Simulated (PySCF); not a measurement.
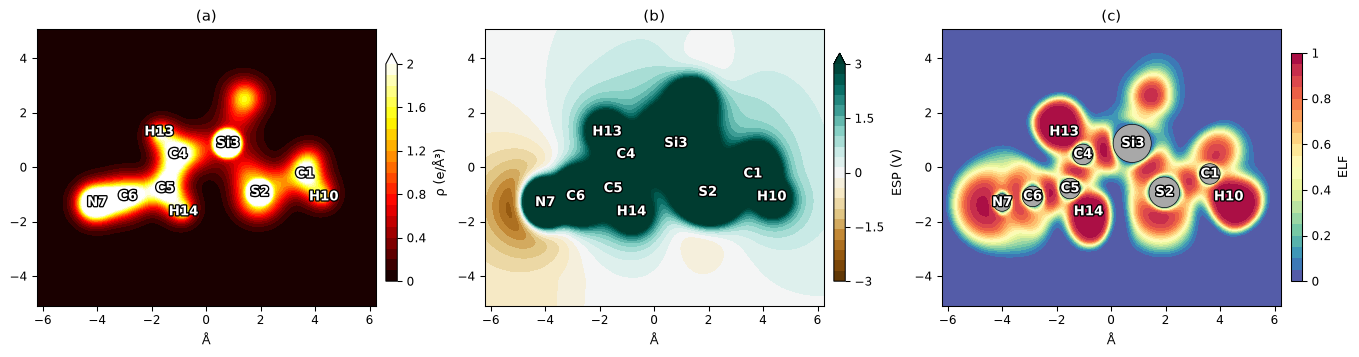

C6H9NSSi (SMILES CS[Si]1(/C=C/C#N)CC1). (a) electron density; (b) molecular electrostatic potential; (c) electron localisation function on the plane of atoms Si3, C4 and H13. Grey discs cover the atomic cores in the ELF map.

Geometry: GFN2-xTB.

Method: PySCF, PBE0/pcSseg-1, SCF density, gas phase, non-relativistic.

```yaml
atoms:
  - { symbol: C, position_ang: [-2.8386, -0.7489, 0.2617] }
  - { symbol: S, position_ang: [-1.2024, -1.5414, 0.2329] }
  - { symbol: Si, position_ang: [0.0858, 0.1687, 0.0461] }
  - { symbol: C, position_ang: [1.8445, -0.3628, -0.2347] }
  - { symbol: C, position_ang: [2.2189, -1.6445, -0.3036] }
  - { symbol: C, position_ang: [3.5549, -2.0292, -0.5159] }
  - { symbol: N, position_ang: [4.6472, -2.3354, -0.6897] }
  - { symbol: C, position_ang: [-0.2931, 1.8095, 0.9004] }
  - { symbol: C, position_ang: [-0.5377, 1.8209, -0.6201] }
  - { symbol: H, position_ang: [-3.5618, -1.5433, 0.4142] }
  - { symbol: H, position_ang: [-2.8890, -0.0398, 1.0809] }
  - { symbol: H, position_ang: [-3.0226, -0.2570, -0.6877] }
  - { symbol: H, position_ang: [2.5925, 0.4099, -0.3424] }
  - { symbol: H, position_ang: [1.5036, -2.4501, -0.1993] }
  - { symbol: H, position_ang: [0.5115, 2.4382, 1.2516] }
  - { symbol: H, position_ang: [-1.1724, 1.9189, 1.5195] }
  - { symbol: H, position_ang: [-1.5671, 1.9359, -0.9287] }
  - { symbol: H, position_ang: [0.1172, 2.4568, -1.1969] }
```

Q: Interpret the plot.

A: The plane passes through C, S, Si, N and H nuclei. C–N (1.15 Å): ρ is about 3.6 e/Å³ halfway; the ELF peaks at about 0.85 between the atoms; a short, multiple covalent bond. C–C (1.34 Å): ρ is about 2.2 e/Å³ halfway; the ELF peaks at about 0.95 between the atoms; a multiple bond. C–S (1.82 Å): the density is about 1.2 e/Å³ at the midpoint; the ELF peaks at about 0.90 between the atoms: a shared electron pair. C–Si (1.86 Å): ρ is about 0.96 e/Å³ halfway; the ELF peaks at about 0.95 between the atoms: localised, covalent bonding. Si–S (2.15 Å): the density is about 0.83 e/Å³ at the midpoint; the ELF peaks at about 0.95 between the atoms, as expected for a covalent bond. The ELF also peaks beside S2 and N7, away from the bonds: lone-pair regions. Outside the dense part of the molecule the potential is most negative (−2.2 V) near N7.

Run time: the PBE0/pcSseg-1 NMR shielding run behind this (18 atoms in its input) needed 2.5 min on one thread of Intel Xeon at 2.5 GHz, with a peak memory of 0.98 GiB. The host was shared with other jobs, which can slow a run.
